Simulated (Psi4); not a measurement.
# BH2ClO (SMILES OBCl) at r2SCAN/def2-SVPD

What is the vertical singlet–triplet gap of BH2ClO at r2SCAN/def2-SVPD? 

The calculation is run with Psi4 1.11.

2 further runs of the same task are left out: 2 that didn't finish.

## (1) The molecule

The species is BH2ClO (5 atoms), meant as a singlet with charge 0. SMILES: `OBCl`. Geometry: relaxed at PBE0-D4/def2-TZVP. This is one conformer, not always the lowest.

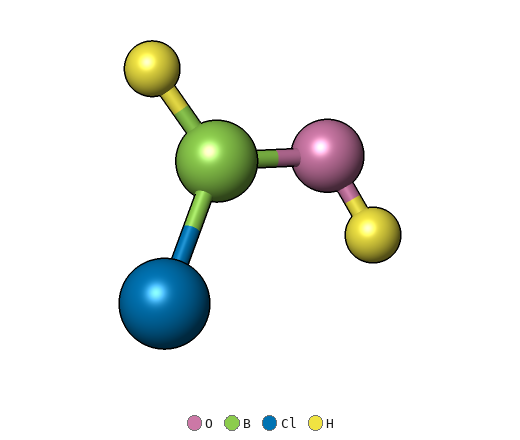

The structure, seen from a chosen angle (oxygen pink, boron green, chlorine blue, hydrogen yellow).

## (2) A single-point energy at r2SCAN/def2-SVPD

Input file calc.py:

```python
import psi4

psi4.set_memory(1600000000)
psi4.set_num_threads(1)
psi4.set_output_file('output.dat', False)

molecule = psi4.geometry("""
O     -0.863300    -0.618600    -0.002900
B      0.379000    -0.137200     0.137900
Cl     0.788600     1.496000    -0.395300
H     -1.477700     0.001200    -0.409700
H      1.223300    -0.815100     0.628600
units angstrom
symmetry c1
no_reorient
no_com
""")

psi4.set_options({
    'basis': 'def2-SVPD',
    'reference': 'rks',
    'puream': True,
    'e_convergence': 1e-09,
    'd_convergence': 1e-08,
    'scf_type': 'pk',
    'dft_radial_points': 99,
    'dft_spherical_points': 590,
})

e, wfn = psi4.energy('R2SCAN', return_wfn=True)
psi4.oeprop(wfn, 'LOWDIN_CHARGES', 'MULLIKEN_CHARGES', 'QUADRUPOLE', title='R2SCAN')
print(f'R2SCAN energy: {e:.10f} Eh')
for k, v in sorted(psi4.core.scalar_variables().items()):
    print(f'{k:45s} {v:18.10f}')
```

The run is started by

```sh
$ python calc.py
```

output.dat:

```text
[...]
  Running in c1 symmetry.
[...]
  Nuclear repulsion =   84.721670096920306
[...]
  Multiplicity = 1
[...]
  Nalpha       = 16
  Nbeta        = 16
[...]
    Number of basis functions: 86
[...]
   @RKS iter   1:  -561.07611549362832   -1.46343e-01   8.01224e-03 ADIIS/DIIS
[...]
   @RKS iter  11:  -561.27474435336967   -1.18234e-11   5.66217e-09 DIIS
[...]
    Orbital Energies [Eh]
    ---------------------
    Doubly Occupied:
       1A   -101.186344     2A    -19.014934     3A     -9.384527
       4A     -7.132529     5A     -7.127664     6A     -7.126003
       7A     -6.717990     8A     -1.015699     9A     -0.804691
      10A     -0.563010    11A     -0.451776    12A     -0.412779
      13A     -0.377379    14A     -0.333376    15A     -0.315963
      16A     -0.299955
[...]
  @RKS Final Energy:  -561.27474435336967
   => Energetics <=
    Nuclear Repulsion Energy =             84.7216700969203060
    One-Electron Energy =                -940.9243413760239036
    Two-Electron Energy =                 336.4871107497083358
    DFT Exchange-Correlation Energy =     -41.5591838239743865
    Empirical Dispersion Energy =           0.0000000000000000
    VV10 Nonlocal Energy =                  0.0000000000000000
    Total Energy =                       -561.2747443533696696
[...]
 Multipole Moments:
 ------------------------------------------------------------------------------------
     Multipole            Electronic (a.u.)      Nuclear  (a.u.)        Total (a.u.)
 ------------------------------------------------------------------------------------
 L = 1.  Multiply by 2.5417464519 to convert [e a0] to [Debye]
 Dipole X            :        -15.7960471           15.3831266           -0.4129206
 Dipole Y            :        -35.8166953           35.8732380            0.0565426
 Dipole Z            :         10.8944957          -11.0263630           -0.1318673
 Magnitude           :                                                    0.4371378
 L = 2.  Multiply by 1.3450342976 to convert [e a0^2] to [Debye ang]
 Quadrupole XX       :        -92.2200056           74.7519917          -17.4680139
 Quadrupole XY       :        -83.8874300           82.3812344           -1.5061956
[...]
  Mulliken Charges: (a.u.)
   Center  Symbol    Alpha    Beta     Spin     Total
       1     O     4.16534  4.16534  0.00000 -0.33068
       2     B     2.29192  2.29192  0.00000  0.41615
       3    CL     8.73951  8.73951  0.00000 -0.47902
       4     H     0.41728  0.41728  0.00000  0.16545
       5     H     0.38595  0.38595  0.00000  0.22810
   Total alpha = 16.00000, Total beta = 16.00000, Total charge = -0.00000
  Lowdin Charges: (a.u.)
   Center  Symbol    Alpha    Beta     Spin     Total
       1     O     4.04269  4.04269  0.00000 -0.08537
[...]
```

Standard output:

```text
R2SCAN energy: -561.2747443534 Eh
CURRENT ENERGY                                   -561.2747443534
CURRENT REFERENCE ENERGY                         -561.2747443534
DD SOLVATION ENERGY                                 0.0000000000
DFT FUNCTIONAL TOTAL ENERGY                      -561.2747443534
DFT TOTAL ENERGY                                 -561.2747443534
DFT VV10 ENERGY                                     0.0000000000
DFT XC ENERGY                                     -41.5591838240
GRID ELECTRONS ALPHA                               16.0000001225
GRID ELECTRONS BETA                                16.0000001225
GRID ELECTRONS TOTAL                               32.0000002450
NUCLEAR REPULSION ENERGY                           84.7216700969
ONE-ELECTRON ENERGY                              -940.9243413760
PCM POLARIZATION ENERGY                             0.0000000000
PE ENERGY                                           0.0000000000
SCF ITERATION ENERGY                             -561.2747443534
SCF ITERATIONS                                     11.0000000000
SCF TOTAL ENERGY                                 -561.2747443534
TWO-ELECTRON ENERGY                               336.4871107497
XC GRID RADIAL POINTS                              99.0000000000
XC GRID SPHERICAL POINTS                          590.0000000000
XC GRID TOTAL POINTS                           281509.0000000000
```

It took 17 s on 1 thread of Intel Xeon 6975P-C (Granite Rapids), shared host; peak memory 0.86 GiB.

## (3) The triplet

Input file input.dat:

```
memory 1600 mb

molecule system {
  0 3
  O     -0.863300    -0.618600    -0.002900
  B      0.379000    -0.137200     0.137900
  Cl     0.788600     1.496000    -0.395300
  H     -1.477700     0.001200    -0.409700
  H      1.223300    -0.815100     0.628600
  symmetry c1
}

set reference uks
set puream true
set e_convergence 1e-09
set d_convergence 1e-08
set scf_type pk
set dft_radial_points 99
set dft_spherical_points 590
set maxiter 200

e, wfn = energy('r2scan/def2-SVPD', return_wfn=True)
print_variables()
```

The run is started by

```sh
$ psi4 -i input.dat -o output.dat -n 1
```

output.dat:

```text
[...]
  Running in c1 symmetry.
[...]
  Nuclear repulsion =   84.721670096920292
[...]
  Multiplicity = 3
[...]
  Nalpha       = 17
  Nbeta        = 15
[...]
    Number of basis functions: 86
[...]
   @UKS iter   1:  -560.65776474533959    2.72008e-01   9.84919e-03 DIIS/ADIIS
[...]
   @UKS iter  57:  -561.03354193875964   -2.45564e-11   9.36401e-09 DIIS
[...]
   @S^2 Observed:                2.006280820E+00
[...]
    Orbital Energies [Eh]
    ---------------------
    Alpha Occupied:
       1A   -101.246734     2A    -18.999232     3A     -9.440536
       4A     -7.193508     5A     -7.184951     6A     -7.180414
       7A     -6.666576     8A     -1.004566     9A     -0.850690
      10A     -0.559220    11A     -0.477086    12A     -0.431113
      13A     -0.389782    14A     -0.366520    15A     -0.343415
      16A     -0.337945    17A     -0.082022
    Alpha Virtual:
      18A      0.004400    19A      0.031018    20A      0.048868
      21A      0.079647    22A      0.082658    23A      0.096583
      24A      0.104326    25A      0.122885    26A      0.132601
[...]
  @UKS Final Energy:  -561.03354193875964
   => Energetics <=
    Nuclear Repulsion Energy =             84.7216700969202918
    One-Electron Energy =                -940.1902910604735553
    Two-Electron Energy =                 335.9513714918732603
    DFT Exchange-Correlation Energy =     -41.5162924670797011
    Empirical Dispersion Energy =           0.0000000000000000
    VV10 Nonlocal Energy =                  0.0000000000000000
    Total Energy =                       -561.0335419387596403
[...]
 Multipole Moments:
 ------------------------------------------------------------------------------------
     Multipole            Electronic (a.u.)      Nuclear  (a.u.)        Total (a.u.)
 ------------------------------------------------------------------------------------
 L = 1.  Multiply by 2.5417464519 to convert [e a0] to [Debye]
 Dipole X            :          1.0688764           -1.3289311           -0.2600547
 Dipole Y            :          2.5505281           -2.0113007            0.5392273
 Dipole Z            :         -0.7123951            0.4375798           -0.2748153
 Magnitude           :                                                    0.6587245
[...]
```

Wall time 1.8 min (1 thread of Intel Xeon 6975P-C (Granite Rapids), shared host); peak memory 0.87 GiB.

## (4) Results

Level: r2SCAN/def2-SVPD.

| quantity | value |
| --- | --- |
| singlet: total energy | -561.27474 Eh |
| singlet: dipole moment | 1.11 D |
| singlet: HOMO energy | -8.16 eV |
| singlet: LUMO energy | -1.12 eV |
| singlet: HOMO–LUMO gap | 7.04 eV |
| triplet: total energy | -561.03354 Eh |
| triplet: dipole moment | 1.67 D |
| triplet: HOMO energy (highest over α and β) | -2.23 eV |
| triplet: ⟨S²⟩ | 2.006 |
| vertical energy of the triplet above the singlet | 6.563 eV |

What this shows: At this shape the triplet lies 6.56 eV (151 kcal/mol) above the singlet.
